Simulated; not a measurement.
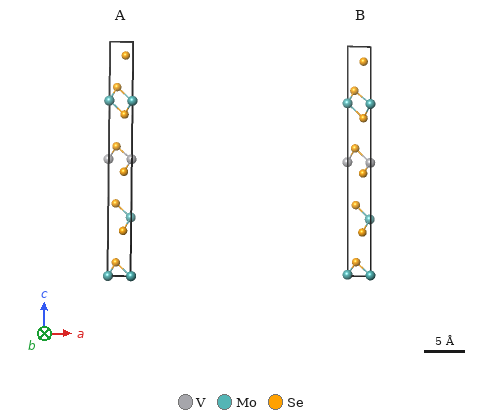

Two geometries of a crystal of VMo₃Se₈ (a generated structure, set up in P1) (coarse preliminary run), drawn at one scale. One is the start of a relaxation, the other its converged end. Style: ball-and-stick. Shown: the cell of the calculation, along the b axis.

These are results of DFT PBE, scalar-relativistic, plane waves, PAW, not measurements. (plane-wave cutoff 420 eV; k-point mesh 6 × 6 × 1; occupations gaussian; smearing width 0.2 eV; no spin polarisation; cell and atoms relaxed; force threshold 0.025 eV/Å; at most 60 steps)

### Which one is relaxed?

Structure A is the relaxed one. A Se atom moves most relative to the cell: 0.18 Å along [−1 0 1]. Largest moves by element: Se 0.18 Å, Mo 0.16 Å, V 0.15 Å. Cell: a 3.274 → 3.299 Å (+0.8 %), b 3.334 → 3.299 Å (−1.1 %), c 28.740 → 29.327 Å (+2.0 %), α 86.5° → 87.8°, β 93.2° → 91.4°, γ 118.9° → 120.0°. Volume +0.8 %. Near-neighbour distances that change, for instance: Mo–Se 2.862 → 2.562 Å, Se–V 2.242 → 2.483 Å, Mo–Se 2.788 → 2.563 Å, Se–V 2.686 → 2.481 Å. Bond angles that change, for instance: Se–V–Se 169.1° → 180.0°, Se–V–Se 170.2° → 179.9°, Se–Mo–Se 170.9° → 180.0°. The space group stays P1 (No. 1). Over 3 accepted moves (4 points after the start) the energy falls by 118 meV per atom. The largest force component goes from 3.6 to 0.021 eV/Å. The pressure goes from 0.68 to −0.04 GPa. At 1 point the geometry stayed and the basis and grid were re-selected for the new cell (energy shift of less than 0.05 meV per atom at most each time). Cost: 2.4 min on 4 threads of Intel(R) Xeon(R) Processor @ 2.50GHz (Skylake/Cascade Lake), on a shared host, peak memory 1.2 GiB.

Limits of the set-up: layers or molecules are held without a dispersion correction, so their spacing is unreliable.
